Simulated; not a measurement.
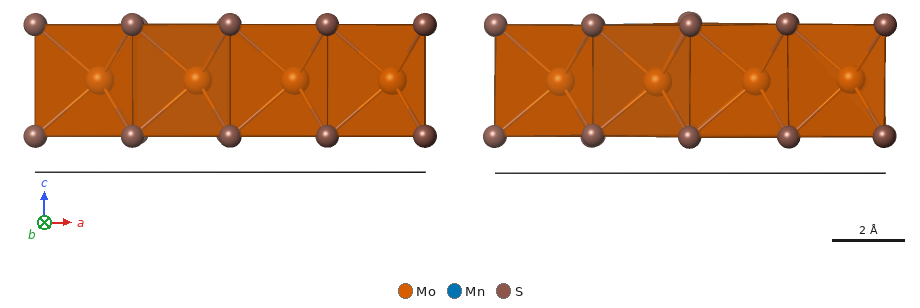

Two geometries of a slab of composition Mo$_{15}$MnS$_{32}$, drawn at one scale. One is the start of a relaxation, the other its converged end. A polyhedral model of the cell of the calculation, outlined in the plane, without the vacuum (origin shifted), seen along the b axis.

The calculation used an electronic-structure code, DFT, PBEsol, PAW, plane waves. Settings: plane-wave cutoff 420 eV; k-point mesh 1 × 1 × 1; collinear spin; atoms relaxed in a fixed cell; force threshold 0.03 eV/Å; at most 80 steps.

### Which of the two is the end point?

The left one is the relaxed one. Over 4 geometry steps the energy falls by 1.016 eV per cell of the calculation. Largest force component: 1.7 eV/Å at the start, 0.013 eV/Å at the end. The atom that moves furthest relative to the layer's centre is an S atom (0.17 Å at 48° to the normal (−c side)). Largest moves by element: S 0.17 Å, Mn 0.11 Å, Mo 0.06 Å. The lattice vectors keep their values. Among the contacts that change: Mn–S 2.405 → 2.252 Å, Mn–S 2.414 → 2.296 Å, Mn–S 2.391 → 2.295 Å, Mo–S 2.323 → 2.400 Å. Bond angles that change, for instance: Mo–S–Mn 81.5° → 88.3°, S–Mn–S 135.1° → 128.9°, S–Mo–S 81.3° → 75.8°. Cost: 12 s on 1 × NVIDIA GB300 Max-Q with 8 threads of Arm Neoverse-V2, peak memory 2.7 GiB.
